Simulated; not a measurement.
# ZnCd2Se2S: further runs on a relaxed guess

The task, for ZnCd2Se2S: compute bands, density of states and charges, tighten the relaxation and test it by its phonons.

Program: an electronic-structure code. Level of theory: DFT PBE, scalar-relativistic, plane waves, PAW. These are calculated values, not measurements.

1 further run of the same task is left out (it didn't finish).

**1. Starting point**

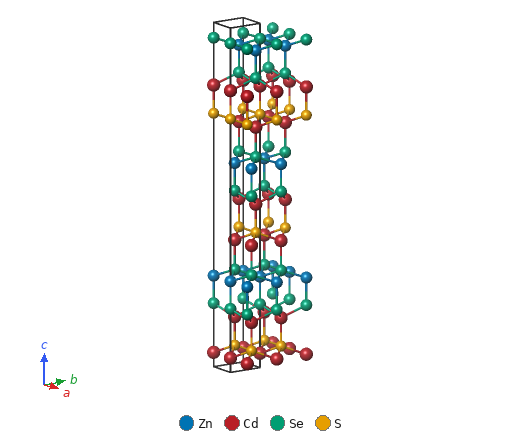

Start, viewed slightly off an axis; zinc blue, cadmium red, selenium teal, sulfur amber. 2×2×1 cells are drawn. The cell drawn here is the conventional one.

As a file:

```
Zn Cd Se S
1.0
     2.10043    1.21268   10.36447
    -2.10043    1.21268   10.36447
     0.00000   -2.42537   10.36447
Zn Cd Se S
1 2 2 1
Cartesian
  0.0000 0.0000 22.8707
  0.0000 0.0000 5.6558
  0.0000 0.0000 29.7953
  0.0000 0.0000 25.3534
  0.0000 0.0000 1.3838
  0.0000 0.0000 8.2114
```

It is the end of an earlier relaxation with the same method, from a generated guess; it is a trial structure. At a tolerance of 0.02 Å it has space group R3m (No. 160); it has 26.40 Å³/atom, an uncorrected energy of -0.65 eV/atom over the elements.

**2. Static run: bands, density of states and charges**

Input file input.yaml:

```yaml
crystal:
  lattice:
    - [2.1004301626, 1.2126839198, 10.3644682661]
    - [-2.1004301626, 1.2126839198, 10.3644682661]
    - [0.0, -2.4253678396, 10.3644682661]
  atoms:
    - { symbol: Zn, position: [0.735548256, 0.735548256, 0.735548256] }
    - { symbol: Cd, position: [0.1818963285, 0.1818963285, 0.1818963285] }
    - { symbol: Cd, position: [0.9582504866, 0.9582504866, 0.9582504866] }
    - { symbol: Se, position: [0.8153942494, 0.8153942494, 0.8153942494] }
    - { symbol: Se, position: [0.0445060175, 0.0445060175, 0.0445060175] }
    - { symbol: S, position: [0.2640877743, 0.2640877743, 0.2640877743] }
basis:
  ecutwfc: 420
kpoints:
  mp_grid: { grid: [6, 6, 6] }
  band_path:
    path:
      - [[0.0, 0.0, 0.0], [-0.5, -0.5, -0.5], [-0.5, -0.17579329, -0.82420671]]
      - [[-0.17579329, 0.17579329, -0.5], [0.0, 0.0, -0.5], [0.0, 0.0, 0.0], [0.0, 0.33789664, -0.33789664]]
      - [[-0.33789664, 0.0, -0.66210336], [-0.5, 0.0, -0.5], [0.0, 0.0, 0.0]]
    npoints: 14
hamiltonian:
  xc: pbe
scf:
  occupations: { method: gaussian, width: 0.02 }
  n_extra_bands: 15
output:
  forces: true
  stress: true
  eigenvalues: true
  populations: true
  dos: { projected: true, de: 0.02, nscf_kmesh: { grid: [9, 9, 9] } }
  bader: true
```

Started as:

```
> dft run input.yaml --threads 1 --pin off --max-ram 2560MiB --backend cpu --events-out ev --progress --plain --runs-dir out
```

Output:

```text
Warning: RAYON_NUM_THREADS=1 ignored (pool sized by the plan → 1); use --threads N
basis.fft_grid_basis auto: the FFT boxes are laid along the combinations [[1, 0, -1], [0, 1, -1], [0, 0, 1]] of the cell's own vectors, 4.201, 4.201 and 10.644 Å long. The dense box has 30×30×72 points. Along the cell's own vectors, as sized, it would have 72×72×72, 5.76 times as many. Of the 6 symmetry operations that the crystal satisfies within crystal.symmetry.tolerance (time reversal apart; of a slab, those that keep its plane) the dense box along the cell's own vectors carries 6, and the one as laid loses 4 of those. basis.fft_grid_basis: typed keeps the cell's own vectors: state it where this run's energies or levels are differenced outside the engine with another run's, or held beside a run that keeps those vectors.
scf.n_extra_bands = 15 over 45 filled bands (N_el = 90.0): the run solves 60 bands
Engine: dft, x86_64-unknown-linux-gnu
Pseudopotentials: kind: paw
Pseudopotential: Zn, paw, valence charge 12, recommended cutoff 420 eV (normal), Zn.paw
Pseudopotential: Cd, paw, valence charge 20, recommended cutoff 420 eV (normal), Cd.paw
Pseudopotential: Se, paw, valence charge 16, recommended cutoff 420 eV (normal), Se.paw
Pseudopotential: S, paw, valence charge 6, recommended cutoff 420 eV (normal), S.paw
Functional definition: PBE
  parameter kappa = 0.804
  parameter beta = 0.06672455060314922
  exchange = pbe_x(kappa = kappa, mu = beta*pi^2/3)
  correlation = pbe_c(beta = beta)
Crystal: 6 atoms, lattice volume = 158.400 Å³
Basis set: ecut = 420 eV, 3047 PW (Γ), FFT grids on a1−a3, a2−a3, a3, exchange–correlation on 60×60×144 points (8 copies of the dense FFT grid, shifted against one another)
Bands: 60, of which v1, the nominal top of the filled ones, is band 45 counted from 1 (44 counted from 0)
Symmetry: 6 space group operations
Space group: R3m (ITA 160), of the structure as read, at distance tolerance 5.4e-5 Å
k-points: 32 of 216 (time reversal used)
Non-local potential: Zn, projectors of the file, l = 0: 2, l = 1: 2, l = 2: 3, l = 3: 1
Non-local potential: Cd, projectors of the file, l = 0: 3, l = 1: 2, l = 2: 2, l = 3: 1
Non-local potential: Se, projectors of the file, l = 0: 2, l = 1: 2, l = 2: 3, l = 3: 1
Non-local potential: S, projectors of the file, l = 0: 2, l = 1: 2, l = 2: 2
PAW form: soft (Blöchl's): semilocal exchange-correlation on the pseudo side does not see the compensation charge
PAW one-centre angular grid: Zn, 590 points (default); XC on 64 Gauss nodes
PAW one-centre angular grid: Cd, 590 points (default); XC on 64 Gauss nodes
PAW one-centre angular grid: Se, 590 points (default); XC on 64 Gauss nodes
PAW one-centre angular grid: S, 110 points (default); XC on 64 Gauss nodes
Initial density: superposition of atomic densities (neutral atoms: chi_scale 0, normalization atom), corrected by the library's trained network
Initial wavefunctions: pseudopotential atomic-orbital guess
Functional: x = pbe(κ = 0.804, μ = 0.2195149727645171), c = pbe(β = 0.06672455060314922)
SCF iter   1: F=—  HF=-31672.045702 eV  |F-HF|=—  |Δ(HF+E_count)|=         —  Δρ=8.07e-4  dr2=2.96e-3  ethr=1.77e-3  ⟨swp⟩=6.2  Hψ=7309  notcnv=0  defer=58
preconditioner: auto → Resta (q_TF=auto, 2.483 Å⁻¹)  ε∞=3.9  [insulator: Δε(μ)=0.647 eV  Ē_g=12.699 eV  σ=0.020 eV  W_gap=1.00  n_scr=44 (ndim 8)  ℏωp=21.7 eV  f_vac=0.165  D(μ)=0.00/eV (n_scr^D=0)  ε∞_Penn≈3.9]
SCF iter   2: F=—  HF=-31672.046920 eV  |F-HF|=—  |Δ(HF+E_count)|=   1.22e-3  Δρ=4.72e-4  dr2=6.75e-4  ethr=3.29e-6  ⟨swp⟩=2.1  Hψ=3207  notcnv=0  defer=225
SCF iter   3: F=—  HF=-31672.046947 eV  |F-HF|=—  |Δ(HF+E_count)|=   2.70e-5  Δρ=2.04e-4  dr2=6.21e-5  ethr=7.50e-7  ⟨swp⟩=2.0  Hψ=2494  notcnv=0  defer=225
SCF iter   4: F=—  HF=-31672.047007 eV  |F-HF|=—  |Δ(HF+E_count)|=   6.06e-5  Δρ=1.07e-4  dr2=1.98e-5  ethr=6.90e-8  ⟨swp⟩=2.0  Hψ=2171  notcnv=0  defer=225
SCF iter   5: F=—  HF=-31672.047015 eV  |F-HF|=—  |Δ(HF+E_count)|=   7.54e-6  Δρ=5.95e-5  dr2=5.98e-6  ethr=2.20e-8  ⟨swp⟩=2.0  Hψ=2073  notcnv=0  defer=225
SCF iter   6: F=—  HF=-31672.047020 eV  |F-HF|=—  |Δ(HF+E_count)|=   5.48e-6  Δρ=2.31e-5  dr2=1.12e-6  ethr=6.64e-9  ⟨swp⟩=2.0  Hψ=2264  notcnv=0  defer=225
SCF iter   7: F=—  HF=-31672.047022 eV  |F-HF|=—  |Δ(HF+E_count)|=   1.61e-6  Δρ=6.67e-6  dr2=1.13e-7  ethr=1.24e-9  ⟨swp⟩=2.0  Hψ=2814  notcnv=0  defer=225
SCF iter   8: F=-31672.047022 eV  HF=-31672.047022 eV  |F-HF|=1.32e-8  |Δ(HF+E_count)|=   2.35e-7  Δρ=2.20e-6  dr2=1.25e-8  ethr=1.11e-10  ⟨swp⟩=10.4  Hψ=9409  notcnv=0
SCF 1 converged in 8 iterations: F = -31672.047022 eV  dr2 = 1.25e-8
NSCF: frozen V_eff on 101 k-points
NSCF: frozen V_eff on 85 k-points
SCF converged after 8 iterations
Free energy (F): -31672.047022 eV
Harris-Foulkes:  -31672.047022 eV  (|F-HF|=1.32e-8)
Internal energy: -31672.047022 eV  (E = F + TS)
E sigma→0 (E₀):  -31672.047022 eV
Fermi energy:    6.951388 eV
--- Per-component energies (eV) ---
  E_band       = -1823.209498
  E_kinetic    = 1482.847259
  E_local      = -15268.187472  (includes V_loc(G=0)·N_el)
  E_nonlocal   = -480.822524
  E_hartree    = 7133.485932
  E_xc         = -794.748762
  E_vxc        = -777.046525  (∫ρ·V_xc dr)
  E_paw        = -14419.066568  (= ΣΔE_a)
  E_vpaw       = -1046.972279  (= ΣTr[D̂ρ^β])
  E_aug_tail   = -0.001493  (compensation charges beyond the density's cutoff)
  E_ewald      = -9325.553394
  E_smearing   = -0.000000  (= −TS)
  E_closure    = 0.000000  (closes the sum)
  Σ components = -31672.047022   (vs F -31672.047022, Δ=0.00e0)
--- Forces (eV/Å), atoms counted from 1 ---
  atom   1  Zn    -0.00000000    -0.00000000    -0.00013601
  atom   2  Cd     0.00000000     0.00000000    -0.00148992
  atom   3  Cd    -0.00000000    -0.00000000    -0.00017828
  atom   4  Se    -0.00000000    -0.00000000     0.00039269
  atom   5  Se     0.00000000     0.00000000    -0.00018318
  atom   6  S      0.00000000     0.00000000     0.00161085
  max |Σ_I F_I| component: 1.61e-5 eV/Å
--- Stress (GPa, compression-positive) ---
       -0.000517       0.000000       0.000000
        0.000000      -0.000517      -0.000000
        0.000000      -0.000000       0.003123
  P = ⅓ Tr σ = 0.0007 GPa (0.007 kbar)
--- Band table (eV; the first three rows and the last of 32) ---
  k-point 0: bands = ["-95.0296", "-94.9348", "-56.1057", "-56.0976", "-56.0976", "-56.0097", "-56.0097", "-55.9955", "-40.1882", "-40.1882", "-40.1795", "-40.1795", "-40.1794", "-39.9507", "-39.9426", "-39.9426", "-39.9243", "-39.9243", "-6.0351", "-5.6493", "-5.5905", "-1.3044", "-1.3044", "-1.1990", "-1.1657", "-1.1657", "-0.9557", "-0.9557", "-0.9134", "-0.8545", "-0.8545", "0.2746", "0.2746", "0.3611", "0.5106", "0.5106", "2.8835", "3.0092", "5.7409", "5.7409", "5.9269", "5.9269", "6.3637", "6.6148", "6.6148", "7.2876", "8.8591", "9.3050", "12.4022", "12.4022", "12.4645", "12.7335", "13.0653", "13.0653", "13.5625", "13.5625", "13.9275", "16.1263", "16.3722", "16.3722"]
  k-point 1: bands = ["-95.0295", "-94.9348", "-56.1057", "-56.0977", "-56.0976", "-56.0098", "-56.0097", "-55.9955", "-40.1882", "-40.1882", "-40.1795", "-40.1795", "-40.1794", "-39.9507", "-39.9426", "-39.9425", "-39.9243", "-39.9243", "-5.9283", "-5.5946", "-5.5300", "-1.2660", "-1.2560", "-1.1803", "-1.1298", "-1.1021", "-0.9685", "-0.9530", "-0.9249", "-0.8508", "-0.7971", "0.2895", "0.3013", "0.3892", "0.5056", "0.5114", "2.8125", "3.1411", "4.7316", "5.0140", "5.3773", "5.4682", "5.6528", "6.2245", "6.4168", "8.5334", "9.7895", "10.1245", "11.7139", "12.0562", "12.4599", "12.8135", "12.8701", "13.4299", "13.6156", "14.0915", "14.2471", "15.1554", "15.9764", "16.6460"]
  k-point 2: bands = ["-95.0295", "-94.9348", "-56.1057", "-56.0979", "-56.0977", "-56.0100", "-56.0098", "-55.9955", "-40.1883", "-40.1881", "-40.1795", "-40.1795", "-40.1793", "-39.9507", "-39.9426", "-39.9425", "-39.9243", "-39.9242", "-5.6887", "-5.4796", "-5.4258", "-1.2003", "-1.1878", "-1.0890", "-1.0655", "-0.9976", "-0.9889", "-0.9307", "-0.8456", "-0.8323", "-0.6545", "0.3411", "0.3518", "0.4551", "0.5194", "0.5304", "2.4637", "2.7896", "3.4160", "4.2391", "4.7361", "4.9935", "5.1745", "5.7092", "6.0397", "9.2898", "9.9716", "10.3475", "11.1327", "11.6320", "12.8848", "13.0976", "13.3640", "13.8664", "14.7440", "14.8205", "15.1272", "15.4248", "16.0397", "16.8716"]
  k-point 31: bands = ["-95.0296", "-94.9348", "-56.1057", "-56.0976", "-56.0976", "-56.0097", "-56.0097", "-55.9955", "-40.1882", "-40.1882", "-40.1795", "-40.1795", "-40.1794", "-39.9507", "-39.9425", "-39.9425", "-39.9243", "-39.9243", "-5.9931", "-5.7769", "-5.5056", "-1.3044", "-1.3044", "-1.2384", "-1.1658", "-1.1658", "-0.9559", "-0.9559", "-0.8541", "-0.8541", "-0.8452", "0.2746", "0.2746", "0.4239", "0.5107", "0.5107", "2.0460", "4.6692", "4.8400", "5.6585", "5.6585", "6.0659", "6.0659", "6.5547", "6.5547", "8.3963", "8.6575", "9.1715", "12.0547", "12.3787", "12.5155", "12.5155", "12.8786", "12.8786", "13.6167", "13.6167", "14.4566", "16.4109", "16.5417", "16.5417"]
--- Löwdin populations: 6 sites ---
  site symbol       q [e]
     0     Zn     10.7872
     1     Cd     18.7621
     2     Cd     18.7539
     3     Se     17.0439
     4     Se     17.0115
     5      S      7.0704
  spilling = 0.006344 (of n_electrons = 90.000000)
--- Bader charges: 6 sites ---
  site symbol  charge [e]  shift [e]
     0     Zn      0.7585     0.0012
     1     Cd      0.7503     0.0030
     2     Cd      0.8239     0.0029
     3     Se     -0.7314     0.0023
     4     Se     -0.7457     0.0016
     5      S     -0.8557     0.0032
  estimated error of the sums over rays = 3.3e-4 e
```

Run time: 1.7 min. Hardware: 1 thread of AMD EPYC 9R45 (Zen 5), shared host; peak memory 0.84 GiB.

By site:

| atom | Löwdin electrons | Bader charge (e) | Bader volume (Å³) |
| --- | --- | --- | --- |
| Zn1 | 10.79 | +0.76 | 16.9 |
| Cd2 | 18.76 | +0.75 | 22.4 |
| Cd3 | 18.75 | +0.82 | 22.3 |
| Se4 | 17.04 | -0.73 | 32.6 |
| Se5 | 17.01 | -0.75 | 34.0 |
| S6 | 7.07 | -0.86 | 30.4 |

The Löwdin counts miss 0.57 of the 90 electrons, which the atomic orbitals do not span, so they are no charges.

From bands.tsv, the levels nearest the gap at the path's corners, in eV from the valence-band top:

```
point  band 42  band 43  band 44  band 45  band 46  band 47  band 48  band 49
    Γ    -0.69    -0.25     0.00     0.00     0.67     2.25     2.69     5.79
    T    -0.55    -0.55    -0.06    -0.06     1.78     2.04     2.56     5.44
   H2    -2.00    -1.91    -1.55    -1.27     3.80     4.04     4.56     4.69
   H0    -2.00    -1.91    -1.55    -1.27     3.80     4.04     4.56     4.69
    L    -1.82    -1.66    -1.27    -0.75     2.71     3.06     3.56     4.44
    Γ    -0.69    -0.25     0.00     0.00     0.67     2.25     2.69     5.79
   S0    -2.04    -1.82    -1.60    -1.28     3.78     4.17     4.37     4.78
   S2    -2.04    -1.82    -1.60    -1.28     3.78     4.17     4.37     4.78
    F    -1.73    -1.37    -1.12    -0.89     2.57     3.33     3.43     4.36
    Γ    -0.69    -0.25     0.00     0.00     0.67     2.25     2.69     5.79
```

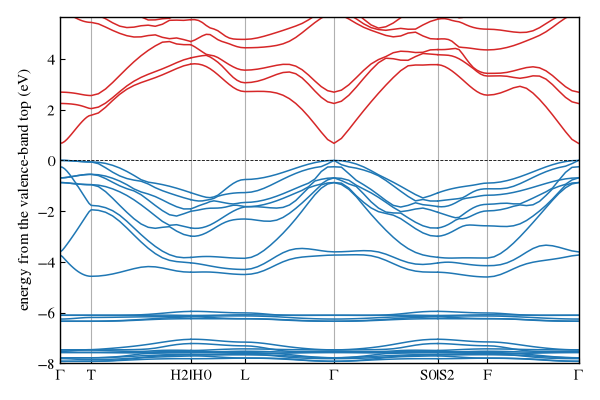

Bands along the path; filled bands blue, empty bands red. Deeper bands lie below the window drawn.

Counts of states by energy window (eV from the valence-band top), total and by projection:

| from | to | total | Zn 3d | Cd 5s | Cd 4d | Se 4p | S 3p |
| --- | --- | --- | --- | --- | --- | --- | --- |
| -7 | -6 | 9.55 | 9.14 | 0.02 | 0.07 | 0.25 | 0.01 |
| -6 | -5 | 0.45 | 0.42 | 0.00 | 0.00 | 0.00 | 0.00 |
| -5 | -4 | 2.57 | 0.04 | 0.41 | 0.04 | 1.11 | 0.48 |
| -4 | -3 | 2.56 | 0.06 | 0.56 | 0.09 | 0.93 | 0.65 |
| -3 | -2 | 3.55 | 0.05 | 0.13 | 0.10 | 1.82 | 1.19 |
| -2 | -1 | 6.49 | 0.10 | 0.06 | 0.21 | 3.73 | 2.08 |
| -1 | 0 | 2.83 | 0.05 | 0.01 | 0.10 | 2.09 | 0.48 |
| 0 | 1 | 0.00 | 0.00 | 0.00 | 0.00 | 0.00 | 0.00 |
| 1 | 2 | 0.12 | 0.00 | 0.04 | 0.00 | 0.02 | 0.01 |
| 2 | 3 | 1.25 | 0.00 | 0.42 | 0.00 | 0.21 | 0.09 |
| 3 | 4 | 3.86 | 0.00 | 1.15 | 0.01 | 0.61 | 0.31 |
| 4 | 5 | 2.67 | 0.00 | 0.36 | 0.00 | 0.31 | 0.12 |
| 5 | 6 | 3.74 | 0.00 | 0.18 | 0.00 | 0.16 | 0.09 |

Below -7 eV lie 62 or so more states.

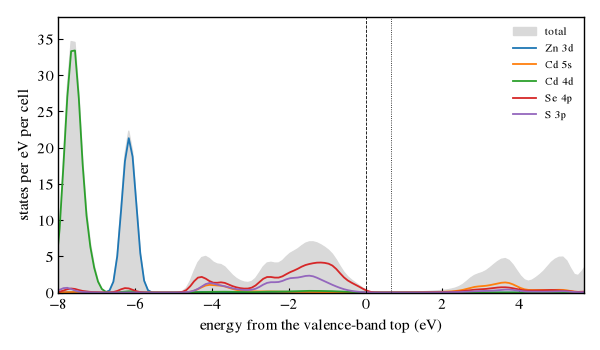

Total and projected density of states, smoothed over about 0.40 eV. The dotted line marks the lowest empty level found on the path.

[end of part 1 of 3]
